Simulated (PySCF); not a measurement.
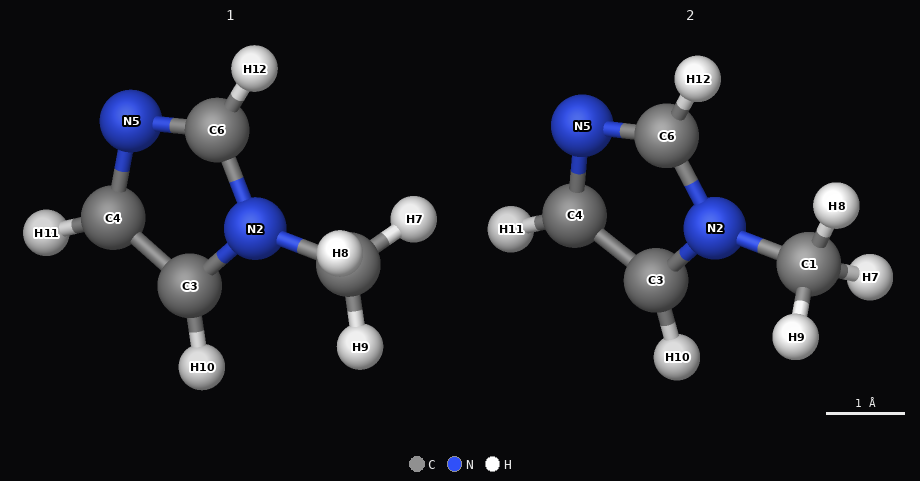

Two geometries of C4H6N2, drawn at one scale. One is the start of a relaxation, the other its converged end. The picture is a ball-and-stick view, seen at a tilt.

Method: PBE0-D3(BJ)/def2-SVP geometry optimisation, gas phase (PySCF 2.14.0, density-fitted response routines). 

Which of the two is the end point?

Answer. Structure 2 is the relaxed one. The start comes from MMFF94s. After 15 geometry steps the energy has fallen by 5.44 kJ/mol. The largest force component goes from 0.72 to 0.023 eV/Å. H8 moves most after the best rigid fit: 0.87 Å. By element the largest moves are H 0.87 Å, C 0.23 Å, N 0.19 Å. Some distances before and after: N2–C3 1.365 → 1.373 Å, C1–H7 1.093 → 1.101 Å, C3–H10 1.081 → 1.088 Å, C4–N5 1.371 → 1.365 Å. Among the angles between lasting bonds that change: N2–C1–H7 108.5° → 111.0°, H7–C1–H8 110.5° → 108.4°. Among other motions, torsion angles change about C1–N2 by about 60°.

The PBE0-D3(BJ)/def2-SVP geometry optimisation behind this (12 atoms in its input) took 1.8 min of wall time on one thread (processor not recorded).
